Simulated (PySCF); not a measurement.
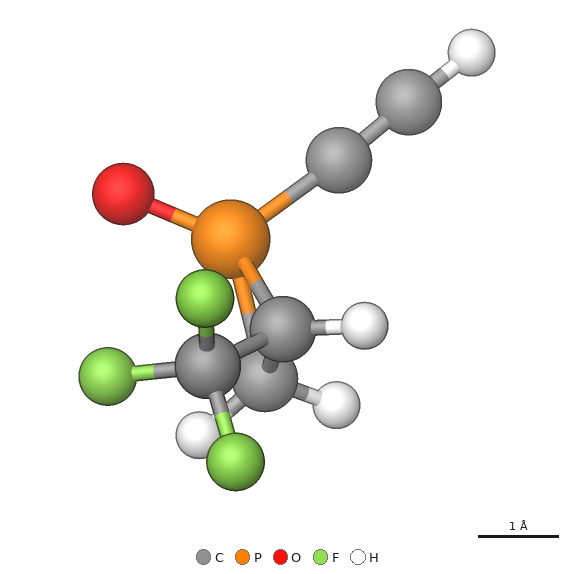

Rendered structure (ball-and-stick style).

The geometry was computed by an optimisation with GFN2-xTB. No frequency run is at hand to confirm it as a minimum.

What is the molecular formula?

C₅H₄F₃OP, 14 atoms: 5 carbon, 4 hydrogen, 3 fluorine, 1 oxygen and 1 phosphorus.

Name some functional groups or characteristic bonds that it holds.

Among them: alkyne, C–F bond.

Does it have rings?

Independent rings (smallest set): 1 of 3 members.

How many bonds of each kind are drawn?

4 C–H, 3 C–C, 3 C–P, 3 C–F, 1 O–P.

Write the SMILES.

C#C[P@@]1(=O)C[C@@H]1C(F)(F)F

More results for the same structure follow; atom numbers are the same in all pictures, views and colours differ.

**Symmetry**

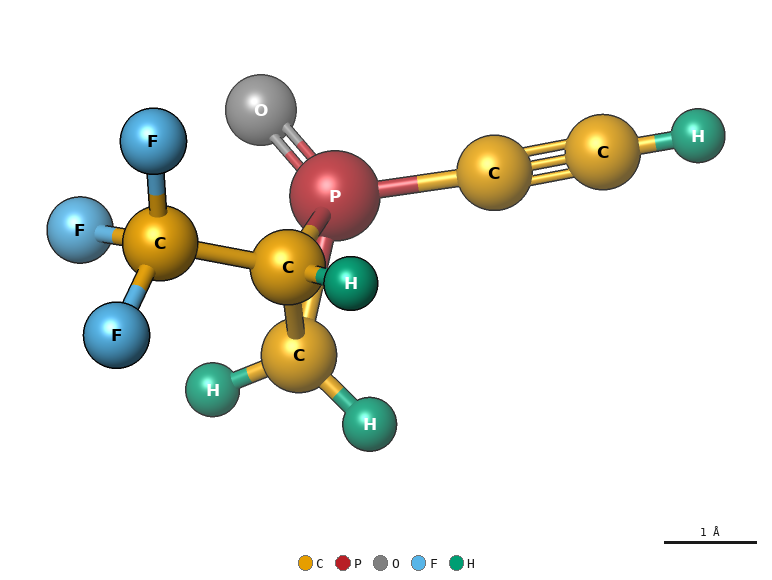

Distant atoms are faded towards the background colour. No frequency run is at hand to confirm it as a minimum. Masses are those of the most abundant isotopes; constants are for the rigid equilibrium geometry.

What kind of rotor is it, and what are its rotational constants in MHz?

An asymmetric top (C1): A = 2264, B = 732, C = 694 MHz. Ray's parameter κ is −0.95, close to the prolate limit.

**Dipole moment**

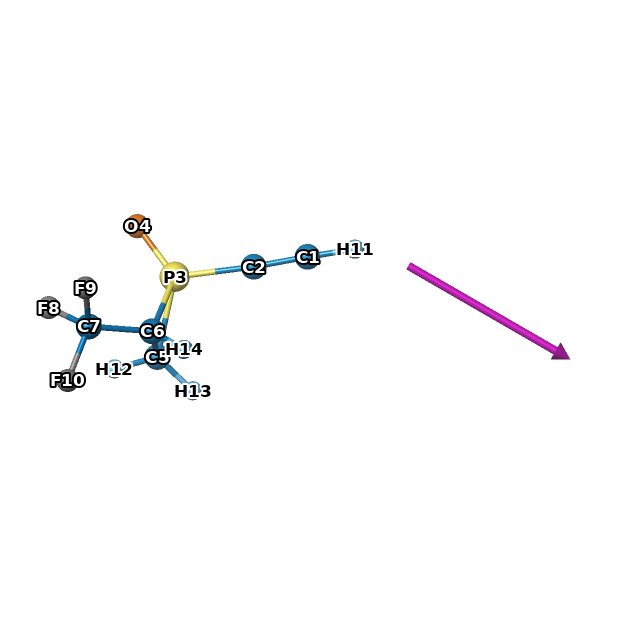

The arrow beside the molecule shows the direction of the dipole moment, from the negative to the positive end (its length means nothing). No frequency run is at hand to confirm it as a minimum. Level of theory: ωB97X-D/def2-SVPD, gas phase (PySCF 2.14.0).

How large is the dipole moment?

5.71 D; it points from the side of F8 to the side of H11 (the outermost atoms at the two ends).

**Polarisability**

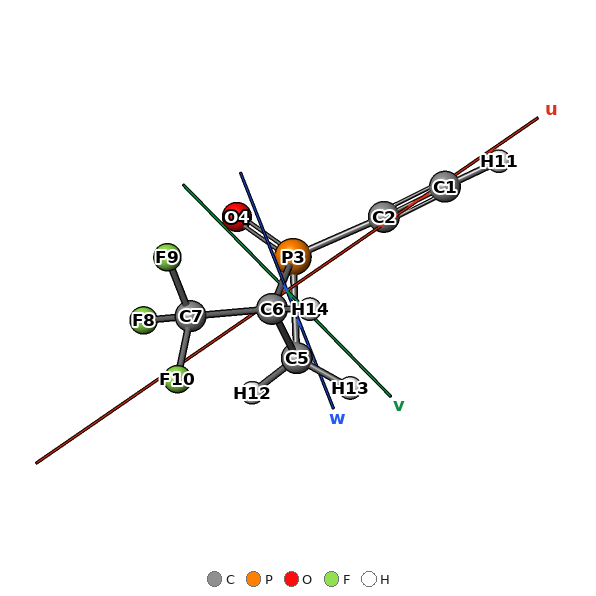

The lines u, v and w are the principal axes of the static dipole polarisability. No frequency run is at hand to confirm it as a minimum. Computed with ωB97X-D/def2-SVPD (PySCF 2.14.0).

Along which axis is the molecule most polarisable, and along which least?

Most along u (close to the long direction C1···F10), least along w (nearly parallel to the C5–C6 bond).

Give the three principal values.

u 106.1, v 74.6, w 67.4 bohr³; mean 82.7, anisotropy 35.7 bohr³.

**Excitation**

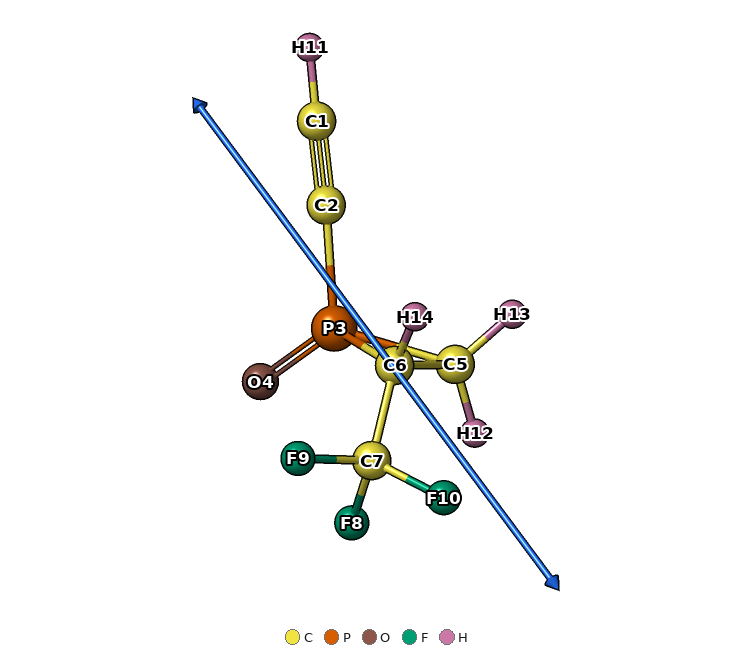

The double arrow shows the direction of the transition dipole to excited singlet state 5 (its length means nothing). No frequency run is at hand to confirm it as a minimum. Method: TDDFT ωB97X-D/def2-SVPD, vertical, gas phase, core orbitals frozen in the response (PySCF 2.14.0).

How is the transition polarised?

Close to the long direction C1···F10.

Give its energy, strength and character.

6.63 eV (187 nm), oscillator strength 0.075, of mixed character, with the largest part HOMO−2 → LUMO+1 (weight 0.28); transition dipole 1.72 D.

The geometry is semi-empirical. Around P such bond lengths and angles can be off by a tenth of an ångström or more and by several degrees, and values that hang on the shape move with them.

Cost: the TDDFT wB97X-D/def2-SVPD run behind this (14 atoms in its input) needed 53 s (wall time) on one thread of Arm Neoverse V2, with a peak memory of 1.1 GiB. The host was shared, so the time is rough.
